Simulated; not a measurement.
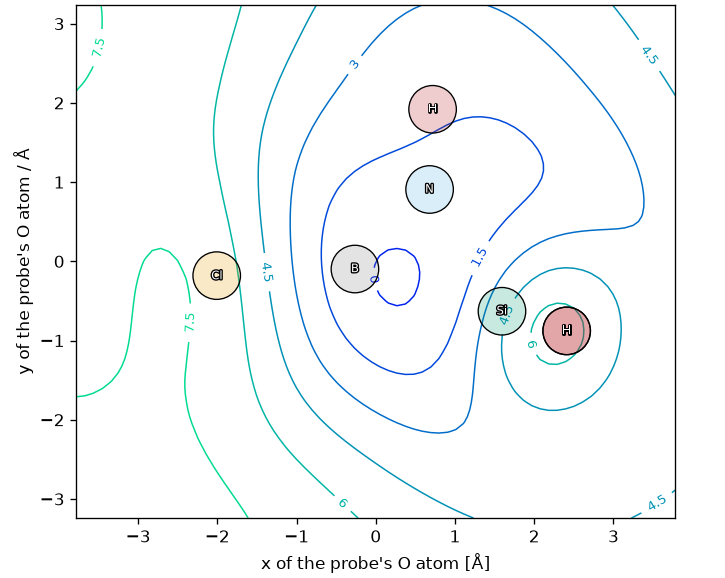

Energy landscape of BClH₃NSi (SMILES ClB1N[SiH2]1) with the probe H2O. The probe is moved over a plane parallel to the molecule's main plane, 3.52 Å above it. The first coordinate is: x of the probe's O atom; the second: y of the probe's O atom. Nothing is relaxed (molecule and probe rigid, the probe upright with O nearest the plane). The grid has 15 × 13 points. Energies: kJ/mol, counted from the lowest grid point. Method: RKS PBE0-D4/def2-SVPD.

The picture shows contour lines labelled in kJ/mol, labelled circles for the molecule's atoms, projected on the plane. Between grid points the surface is interpolated. 

Q: Summarise what can be read from the map.

A: The lowest grid point is at x of the probe's O atom = 0.00 Å, y of the probe's O atom = 0.00 Å. The bottom of the well lies between grid points, at about x of the probe's O atom = 0.26 Å, y of the probe's O atom = −0.21 Å, about 0.16 kJ/mol lower on the interpolated surface. It is the only kind of minimum in the scanned range. The highest grid point, x of the probe's O atom = −3.24 Å, y of the probe's O atom = −3.24 Å, lies 8.1 kJ/mol above the lowest. Fitted over the points near the minimum, the curvatures are about 0.025 and 0.038 eV/Å² along the soft and the stiff direction.

The values on the grid:

```
y of the probe's O atom ↓, x of the probe's O atom →  −3.78  −3.24  −2.70  −2.16  −1.62  −1.08  −0.54  0.00  0.54  1.08  1.62  2.16  2.70  3.24  3.78
                                                3.24    7.6    7.4    7.1    6.6    5.9    5.0    4.2   3.5   3.0   2.9   3.1   3.6   4.2   4.8   5.3
                                                2.70    7.6    7.4    7.1    6.5    5.6    4.6    3.6   2.9   2.4   2.3   2.5   2.9   3.6   4.3   5.0
                                                2.16    7.5    7.3    7.0    6.3    5.3    4.1    3.1   2.4   2.0   1.8   1.9   2.3   3.0   3.8   4.6
                                                1.62    7.4    7.2    6.9    6.2    5.0    3.6    2.4   1.9   1.6   1.4   1.4   1.7   2.4   3.2   4.1
                                                1.08    7.2    7.2    7.1    6.4    5.0    3.2    1.8   1.2   1.1   1.0   1.1   1.6   2.2   2.9   3.7
                                                0.54    7.1    7.2    7.3    6.7    5.1    3.0    1.2   0.5   0.4   0.7   1.4   2.2   2.7   2.9   3.4
                                                0.00    7.0    7.3    7.6    7.1    5.5    3.1    1.0   0.0   0.0   0.9   2.6   4.0   4.1   3.4   3.3
                                               −0.54    7.1    7.4    7.7    7.3    5.7    3.5    1.3   0.1   0.1   1.5   4.1   5.9   5.5   4.0   3.1
                                               −1.08    7.2    7.4    7.6    7.3    6.0    4.0    2.2   1.0   0.9   2.1   4.7   6.3   5.7   4.0   3.1
                                               −1.62    7.5    7.6    7.6    7.3    6.2    4.8    3.3   2.3   1.9   2.6   4.2   5.2   4.7   3.7   3.3
                                               −2.16    7.7    7.8    7.7    7.4    6.6    5.6    4.5   3.6   3.1   3.1   3.6   3.9   3.8   3.6   3.7
                                               −2.70    7.9    8.0    7.9    7.7    7.1    6.4    5.6   4.8   4.1   3.8   3.7   3.7   3.7   3.9   4.3
                                               −3.24    8.0    8.1    8.0    7.9    7.5    7.0    6.4   5.7   5.1   4.6   4.3   4.2   4.2   4.5   4.9
```

Time for the 195 points that were run: 27 min on 1 thread of Arm Neoverse V2, with other jobs on the host.
